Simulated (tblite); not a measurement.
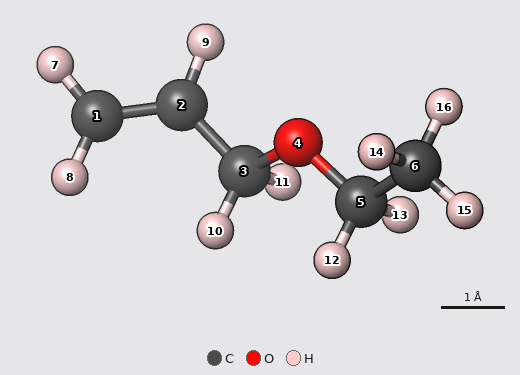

*The input geometry (ball-and-stick view, seen at a tilt; atoms are numbered from 1 in the order of the input).*

Bond lengths as drawn: C–C 1.35 to 1.51 Å, C–H 1.08 to 1.10 Å and C–O 1.42 Å.

**Geometry relaxation of C5H10O**

System: C5H10O, SMILES C=CCOCC.
Method: GFN2-xTB geometry optimisation, gas phase (tblite 0.8.0).

**The program's output**
```
step      E/eV     max force
  0    -539.36616    2.336
  1    -539.40196    1.766
  2    -539.42594    0.226
  3    -539.42860    0.114
  4    -539.43102    0.094
  5    -539.43185    0.086
  6    -539.43251    0.075
  7    -539.43282    0.065
  8    -539.43322    0.053
  9    -539.43361    0.059
 10    -539.43399    0.059
 11    -539.43429    0.052
 12    -539.43454    0.042
 13    -539.43473    0.039
 14    -539.43473    0.039
 15    -539.43481    0.029
 16    -539.43491    0.025
 17    -539.43497    0.032
 18    -539.43506    0.036
 19    -539.43515    0.019
 20    -539.43520    0.020
 21    -539.43527    0.021
 22    -539.43534    0.022
 23    -539.43540    0.024
 24    -539.43547    0.027
 25    -539.43556    0.026
 26    -539.43565    0.028
 27    -539.43575    0.024
 28    -539.43584    0.025
 29    -539.43592    0.027
 30    -539.43601    0.028
 31    -539.43613    0.027
 32    -539.43626    0.031
 33    -539.43639    0.025
 34    -539.43650    0.027
 35    -539.43658    0.028
 36    -539.43667    0.025
 37    -539.43677    0.026
 38    -539.43687    0.029
 39    -539.43698    0.029
 40    -539.43709    0.026
 41    -539.43723    0.028
 42    -539.43737    0.033
 43    -539.43748    0.031
 44    -539.43755    0.025
 45    -539.43760    0.022
 46    -539.43766    0.023
 47    -539.43772    0.018
 48    -539.43776    0.019
 49    -539.43779    0.017
 50    -539.43782    0.016
 51    -539.43787    0.023
 52    -539.43793    0.025
 53    -539.43800    0.025
 54    -539.43807    0.026
 55    -539.43818    0.031
 56    -539.43833    0.043
 57    -539.43850    0.042
 58    -539.43866    0.027
 59    -539.43881    0.032
 60    -539.43896    0.031
 61    -539.43909    0.032
 62    -539.43919    0.022
 63    -539.43923    0.016
 64    -539.43926    0.018
 65    -539.43928    0.017
 66    -539.43930    0.012
 67    -539.43933    0.011
 68    -539.43934    0.013
 69    -539.43937    0.016
 70    -539.43939    0.014
 71    -539.43942    0.017
 72    -539.43945    0.017
 73    -539.43949    0.015
 74    -539.43952    0.015
 75    -539.43955    0.012
 76    -539.43957    0.013
 77    -539.43959    0.015
 78    -539.43962    0.013
 79    -539.43964    0.016
 80    -539.43969    0.021
 81    -539.43974    0.021
 82    -539.43980    0.017
 83    -539.43984    0.018
 84    -539.43988    0.017
 85    -539.43991    0.026
 86    -539.43993    0.010
 87    -539.43994    0.007
 88    -539.43995    0.008
 89    -539.43996    0.011
 90    -539.43997    0.008
 91    -539.43998    0.007
 92    -539.43998    0.005
 93    -539.43998    0.004
```

**Trajectory as extended XYZ (Å, eV, eV/Å), 12 frames, from step=0 to step=93**
```
16
Properties=species:S:1:pos:R:3:forces:R:3 step=0 energy=-539.36616
C     3.1201   -0.1905    0.2933   -1.5940  -0.0340  -0.6080
C     1.9655   -0.6228   -0.2626    2.1480  -0.0730   0.9150
C     0.8084    0.2328   -0.5908   -0.6690  -0.0820   0.0650
O    -0.3404   -0.3030    0.0550   -0.0950   0.1640  -0.0790
C    -1.5157    0.4494   -0.1924    0.1670  -0.3780   0.0140
C    -2.6825   -0.1959    0.5237   -0.2480  -0.1680   0.5800
H     3.9183   -0.8752    0.5180    0.0070   0.0810  -0.0250
H     3.2697    0.8641    0.5400   -0.0300  -0.5250  -0.1320
H     1.8653   -1.6907   -0.4671   -0.1520   0.3980   0.0010
H     0.9515    1.2701   -0.2643    0.1430   0.0890  -0.0260
H     0.6382    0.2195   -1.6800    0.0050   0.1010  -0.0890
H    -1.3820    1.4749    0.1583    0.0610   0.2640   0.0500
H    -1.7168    0.4691   -1.2673    0.0110   0.0870  -0.2710
H    -2.4821   -0.2336    1.6012   -0.0570   0.1170  -0.2420
H    -3.6070    0.3679    0.3532    0.3010  -0.1520  -0.0020
H    -2.8179   -1.2274    0.2032    0.0040   0.1080  -0.1490
16
Properties=species:S:1:pos:R:3:forces:R:3 step=8 energy=-539.43322
C     3.1012   -0.1905    0.2925    0.0040  -0.0150  -0.0080
C     1.9788   -0.6290   -0.2450    0.0300   0.0010   0.0110
C     0.7966    0.2261   -0.5823    0.0500  -0.0120   0.0110
O    -0.3457   -0.3037    0.0539    0.0090  -0.0060   0.0060
C    -1.5142    0.4412   -0.1937   -0.0130   0.0090   0.0050
C    -2.6791   -0.2058    0.5385   -0.0120   0.0040  -0.0160
H     3.9188   -0.8582    0.5116   -0.0290   0.0350  -0.0190
H     3.2612    0.8490    0.5313   -0.0410  -0.0140  -0.0150
H     1.8473   -1.6777   -0.4679   -0.0340  -0.0200   0.0170
H     0.9658    1.2671   -0.2667   -0.0010   0.0170   0.0330
H     0.6431    0.2266   -1.6767    0.0020   0.0050  -0.0160
H    -1.3779    1.4786    0.1533    0.0080   0.0140   0.0040
H    -1.7145    0.4761   -1.2775   -0.0060  -0.0100  -0.0080
H    -2.4828   -0.2248    1.6072    0.0180  -0.0200  -0.0260
H    -3.5882    0.3597    0.3533   -0.0090   0.0070   0.0010
H    -2.8180   -1.2255    0.1894    0.0250   0.0050   0.0210
16
Properties=species:S:1:pos:R:3:forces:R:3 step=16 energy=-539.43491
C     3.0972   -0.1923    0.2892    0.0250   0.0030   0.0030
C     1.9750   -0.6357   -0.2426   -0.0110  -0.0100  -0.0020
C     0.7988    0.2268   -0.5781    0.0220  -0.0110   0.0060
O    -0.3455   -0.3027    0.0530   -0.0050  -0.0100   0.0040
C    -1.5127    0.4432   -0.1959   -0.0140   0.0070  -0.0010
C    -2.6761   -0.2053    0.5364   -0.0030  -0.0020  -0.0020
H     3.9224   -0.8496    0.5065   -0.0220   0.0120  -0.0030
H     3.2432    0.8503    0.5231   -0.0020  -0.0140  -0.0180
H     1.8306   -1.6844   -0.4598    0.0120  -0.0020   0.0150
H     0.9714    1.2657   -0.2551   -0.0050   0.0000   0.0140
H     0.6488    0.2325   -1.6734   -0.0040   0.0170  -0.0050
H    -1.3745    1.4807    0.1504   -0.0040   0.0080  -0.0030
H    -1.7140    0.4754   -1.2797    0.0020   0.0030  -0.0080
H    -2.4756   -0.2281    1.6038    0.0080   0.0030   0.0000
H    -3.5869    0.3586    0.3540   -0.0030  -0.0070   0.0040
H    -2.8097   -1.2260    0.1894    0.0030   0.0030  -0.0040
16
Properties=species:S:1:pos:R:3:forces:R:3 step=25 energy=-539.43556
C     3.0977   -0.1921    0.2852    0.0000  -0.0090  -0.0160
C     1.9736   -0.6399   -0.2400    0.0110   0.0120   0.0160
C     0.7988    0.2256   -0.5738    0.0040  -0.0040   0.0070
O    -0.3496   -0.3044    0.0492   -0.0090  -0.0040   0.0040
C    -1.5149    0.4453   -0.2001   -0.0130   0.0000   0.0000
C    -2.6761   -0.2046    0.5339   -0.0010  -0.0100   0.0100
H     3.9210   -0.8496    0.5069    0.0000   0.0100  -0.0030
H     3.2465    0.8528    0.5067   -0.0040  -0.0190  -0.0070
H     1.8319   -1.6912   -0.4473   -0.0160   0.0190   0.0090
H     0.9724    1.2607   -0.2389    0.0010   0.0010  -0.0010
H     0.6492    0.2440   -1.6691    0.0140   0.0050  -0.0030
H    -1.3769    1.4828    0.1466    0.0090   0.0010   0.0020
H    -1.7156    0.4788   -1.2839   -0.0010  -0.0020  -0.0100
H    -2.4690   -0.2279    1.5998    0.0010   0.0030   0.0120
H    -3.5912    0.3546    0.3582    0.0130  -0.0040  -0.0090
H    -2.8053   -1.2261    0.1878   -0.0080  -0.0010  -0.0100
16
Properties=species:S:1:pos:R:3:forces:R:3 step=33 energy=-539.43639
C     3.1035   -0.1942    0.2721    0.0020  -0.0020   0.0180
C     1.9679   -0.6434   -0.2255    0.0140   0.0120  -0.0120
C     0.8002    0.2296   -0.5614   -0.0070  -0.0020   0.0000
O    -0.3555   -0.3095    0.0373   -0.0160  -0.0050   0.0150
C    -1.5184    0.4447   -0.2079   -0.0190  -0.0010   0.0020
C    -2.6755   -0.2074    0.5315   -0.0060   0.0020  -0.0080
H     3.9279   -0.8481    0.4983   -0.0030  -0.0080  -0.0140
H     3.2557    0.8540    0.4727    0.0160  -0.0050  -0.0070
H     1.8078   -1.6950   -0.4151    0.0090   0.0080   0.0160
H     0.9708    1.2592   -0.2090   -0.0010   0.0090   0.0020
H     0.6670    0.2654   -1.6581    0.0060   0.0050  -0.0190
H    -1.3758    1.4815    0.1398    0.0010  -0.0100   0.0060
H    -1.7240    0.4811   -1.2909    0.0060  -0.0060   0.0000
H    -2.4614   -0.2300    1.5968   -0.0170  -0.0070  -0.0170
H    -3.5926    0.3491    0.3585    0.0110   0.0060   0.0060
H    -2.8052   -1.2282    0.1822    0.0030   0.0060   0.0130
16
Properties=species:S:1:pos:R:3:forces:R:3 step=42 energy=-539.43737
C     3.1169   -0.1947    0.2562    0.0100  -0.0050   0.0010
C     1.9640   -0.6377   -0.2056    0.0240   0.0050  -0.0140
C     0.8004    0.2382   -0.5470    0.0010  -0.0050   0.0140
O    -0.3618   -0.3174    0.0225   -0.0150  -0.0110   0.0270
C    -1.5244    0.4388   -0.2164   -0.0140   0.0000   0.0080
C    -2.6815   -0.2116    0.5254    0.0030   0.0020  -0.0070
H     3.9339   -0.8603    0.4758    0.0000   0.0040   0.0070
H     3.2950    0.8548    0.4262    0.0090  -0.0040  -0.0110
H     1.7863   -1.6922   -0.3588   -0.0020  -0.0010  -0.0050
H     0.9613    1.2615   -0.1730   -0.0010   0.0190   0.0050
H     0.6885    0.2960   -1.6456   -0.0030  -0.0090  -0.0060
H    -1.3788    1.4735    0.1361   -0.0010  -0.0020  -0.0050
H    -1.7311    0.4784   -1.2993   -0.0070   0.0040   0.0110
H    -2.4668   -0.2368    1.5907   -0.0010   0.0020  -0.0190
H    -3.5962    0.3507    0.3568    0.0120  -0.0190  -0.0060
H    -2.8133   -1.2325    0.1771   -0.0130   0.0180   0.0000
16
Properties=species:S:1:pos:R:3:forces:R:3 step=50 energy=-539.43782
C     3.1268   -0.1953    0.2476    0.0010  -0.0010  -0.0030
C     1.9661   -0.6338   -0.1992    0.0010   0.0000   0.0060
C     0.8005    0.2417   -0.5375   -0.0010  -0.0020   0.0060
O    -0.3636   -0.3187    0.0251   -0.0090  -0.0070   0.0100
C    -1.5269    0.4363   -0.2173   -0.0050   0.0010   0.0040
C    -2.6862   -0.2133    0.5213    0.0030   0.0020  -0.0030
H     3.9391   -0.8660    0.4695   -0.0020   0.0030  -0.0080
H     3.3186    0.8541    0.4023   -0.0050   0.0010  -0.0040
H     1.7803   -1.6887   -0.3398   -0.0010  -0.0050   0.0000
H     0.9555    1.2642   -0.1586    0.0120   0.0100   0.0010
H     0.6916    0.3031   -1.6363   -0.0030  -0.0010  -0.0060
H    -1.3817    1.4710    0.1350   -0.0070   0.0010   0.0010
H    -1.7341    0.4768   -1.2999    0.0140  -0.0040   0.0000
H    -2.4712   -0.2396    1.5861   -0.0130  -0.0050  -0.0060
H    -3.5998    0.3501    0.3515    0.0100  -0.0020   0.0020
H    -2.8227   -1.2329    0.1715    0.0050   0.0090   0.0000
16
Properties=species:S:1:pos:R:3:forces:R:3 step=59 energy=-539.43881
C     3.1432   -0.1957    0.2201    0.0020  -0.0100  -0.0080
C     1.9663   -0.6340   -0.1826    0.0060   0.0090   0.0250
C     0.8012    0.2466   -0.5073    0.0000   0.0020  -0.0080
O    -0.3621   -0.3078    0.0618   -0.0090   0.0030   0.0060
C    -1.5269    0.4349   -0.2101   -0.0100   0.0060   0.0090
C    -2.6983   -0.2168    0.5077   -0.0010   0.0000  -0.0130
H     3.9553   -0.8686    0.4350    0.0080   0.0000  -0.0120
H     3.3492    0.8556    0.3421   -0.0140  -0.0100   0.0070
H     1.7652   -1.6895   -0.2977    0.0090   0.0080   0.0140
H     0.9635    1.2694   -0.1318    0.0120   0.0050   0.0100
H     0.6865    0.3089   -1.6050   -0.0190  -0.0020  -0.0260
H    -1.4007    1.4742    0.1355    0.0150   0.0020   0.0060
H    -1.7073    0.4645   -1.2984   -0.0100  -0.0030   0.0180
H    -2.5022   -0.2554    1.5762    0.0120   0.0010  -0.0280
H    -3.6061    0.3541    0.3318    0.0050  -0.0090  -0.0100
H    -2.8346   -1.2313    0.1440   -0.0050   0.0000   0.0120
16
Properties=species:S:1:pos:R:3:forces:R:3 step=67 energy=-539.43933
C     3.1541   -0.1973    0.2006   -0.0010  -0.0010  -0.0020
C     1.9651   -0.6333   -0.1674    0.0050   0.0010   0.0070
C     0.8014    0.2508   -0.4883    0.0000  -0.0030  -0.0020
O    -0.3634   -0.3018    0.0794   -0.0050   0.0010   0.0050
C    -1.5282    0.4353   -0.2073   -0.0050   0.0000   0.0020
C    -2.7054   -0.2196    0.4968   -0.0010  -0.0010  -0.0010
H     3.9673   -0.8715    0.4066   -0.0010   0.0000  -0.0020
H     3.3673    0.8544    0.3022    0.0010   0.0000  -0.0010
H     1.7550   -1.6893   -0.2570   -0.0010   0.0000  -0.0010
H     0.9697    1.2719   -0.1097   -0.0050  -0.0010   0.0010
H     0.6829    0.3171   -1.5860    0.0040  -0.0040  -0.0090
H    -1.4081    1.4757    0.1378    0.0000  -0.0020   0.0010
H    -1.6977    0.4603   -1.2970    0.0020   0.0100   0.0030
H    -2.5146   -0.2639    1.5654   -0.0040   0.0040  -0.0030
H    -3.6112    0.3527    0.3162    0.0020  -0.0040  -0.0010
H    -2.8418   -1.2326    0.1289    0.0070   0.0000   0.0000
16
Properties=species:S:1:pos:R:3:forces:R:3 step=76 energy=-539.43957
C     3.1580   -0.1972    0.1926   -0.0030  -0.0020   0.0000
C     1.9642   -0.6337   -0.1593    0.0120  -0.0010   0.0020
C     0.8000    0.2490   -0.4814    0.0050  -0.0020  -0.0030
O    -0.3661   -0.2997    0.0862   -0.0040   0.0030   0.0020
C    -1.5286    0.4401   -0.2030   -0.0080  -0.0010   0.0010
C    -2.7079   -0.2210    0.4913   -0.0020   0.0010   0.0030
H     3.9722   -0.8722    0.3924   -0.0020   0.0020   0.0060
H     3.3747    0.8545    0.2863   -0.0010  -0.0020  -0.0060
H     1.7524   -1.6899   -0.2407   -0.0020  -0.0030   0.0010
H     0.9669    1.2715   -0.1065    0.0050   0.0040  -0.0050
H     0.6841    0.3092   -1.5799   -0.0030   0.0100  -0.0070
H    -1.4115    1.4789    0.1482    0.0060  -0.0080   0.0060
H    -1.6917    0.4725   -1.2935   -0.0010   0.0000   0.0010
H    -2.5248   -0.2620    1.5613   -0.0060  -0.0030   0.0010
H    -3.6163    0.3447    0.3037    0.0020  -0.0040  -0.0060
H    -2.8331   -1.2356    0.1235    0.0020   0.0060   0.0020
16
Properties=species:S:1:pos:R:3:forces:R:3 step=84 energy=-539.43988
C     3.1603   -0.1975    0.1854    0.0030   0.0020   0.0000
C     1.9639   -0.6356   -0.1555    0.0090  -0.0030  -0.0050
C     0.8004    0.2471   -0.4816    0.0050   0.0000   0.0010
O    -0.3655   -0.2978    0.0910   -0.0070   0.0020  -0.0080
C    -1.5272    0.4456   -0.1930   -0.0080   0.0040   0.0010
C    -2.7112   -0.2226    0.4872    0.0040  -0.0070  -0.0020
H     3.9742   -0.8713    0.3903   -0.0050   0.0000   0.0030
H     3.3804    0.8550    0.2647   -0.0060  -0.0080  -0.0040
H     1.7491   -1.6923   -0.2240   -0.0010   0.0070   0.0030
H     0.9709    1.2711   -0.1125   -0.0040   0.0040   0.0040
H     0.6831    0.3041   -1.5804   -0.0060  -0.0030   0.0010
H    -1.4091    1.4795    0.1710   -0.0030   0.0030   0.0030
H    -1.6875    0.4910   -1.2836    0.0070  -0.0020   0.0040
H    -2.5468   -0.2590    1.5606   -0.0010   0.0030  -0.0040
H    -3.6232    0.3312    0.2811    0.0170   0.0040   0.0010
H    -2.8191   -1.2394    0.1206   -0.0020  -0.0060   0.0010
16
Properties=species:S:1:pos:R:3:forces:R:3 step=93 energy=-539.43998
C     3.1651   -0.1987    0.1749   -0.0020   0.0000   0.0010
C     1.9634   -0.6351   -0.1487    0.0020   0.0000   0.0010
C     0.8008    0.2489   -0.4745    0.0000   0.0000   0.0010
O    -0.3662   -0.2967    0.0950   -0.0020  -0.0010   0.0010
C    -1.5273    0.4467   -0.1900   -0.0020   0.0000   0.0010
C    -2.7133   -0.2256    0.4819   -0.0010  -0.0010  -0.0010
H     3.9775   -0.8735    0.3824   -0.0030  -0.0010   0.0000
H     3.3902    0.8537    0.2371    0.0000   0.0000  -0.0010
H     1.7418   -1.6912   -0.2001    0.0000   0.0000   0.0000
H     0.9704    1.2721   -0.1024    0.0000   0.0030  -0.0020
H     0.6840    0.3082   -1.5732    0.0000   0.0010  -0.0010
H    -1.4132    1.4792    0.1796    0.0030   0.0000   0.0000
H    -1.6825    0.4968   -1.2810    0.0030   0.0000   0.0010
H    -2.5573   -0.2611    1.5564    0.0020   0.0010  -0.0020
H    -3.6236    0.3279    0.2688    0.0000  -0.0010   0.0020
H    -2.8172   -1.2428    0.1149    0.0000   0.0000  -0.0020
```

This output came from the following input.

**The input**
```
{"job": {"xc": "GFN2-xTB", "basis": "xTB", "kind": "relax"}, "charge": 0, "multiplicity": 1}
C      3.120100    -0.190500     0.293300
C      1.965500    -0.622800    -0.262600
C      0.808400     0.232800    -0.590800
O     -0.340400    -0.303000     0.055000
C     -1.515700     0.449400    -0.192400
C     -2.682500    -0.195900     0.523700
H      3.918300    -0.875200     0.518000
H      3.269700     0.864100     0.540000
H      1.865300    -1.690700    -0.467100
H      0.951500     1.270100    -0.264300
H      0.638200     0.219500    -1.680000
H     -1.382000     1.474900     0.158300
H     -1.716800     0.469100    -1.267300
H     -2.482100    -0.233600     1.601200
H     -3.607000     0.367900     0.353200
H     -2.817900    -1.227400     0.203200
```

The first line tells a small driver script what to run in tblite; the rest is the geometry in Å.

Launched with:
```bash
OMP_NUM_THREADS=1 python <driver script> task.json out
```

**Results in brief**

```json
{"quantity": "outcome", "value": "converged"}
{"quantity": "total energy", "value": "−539.4400 eV"}
{"quantity": "hardware", "value": "1 CPU thread, shared host"}
{"quantity": "wall time", "value": "0.65 s"}
{"quantity": "peak memory", "value": "0.18 GiB"}
```

Hardware used: one thread of Intel Xeon Platinum 8259CL. The machine was shared with other jobs.
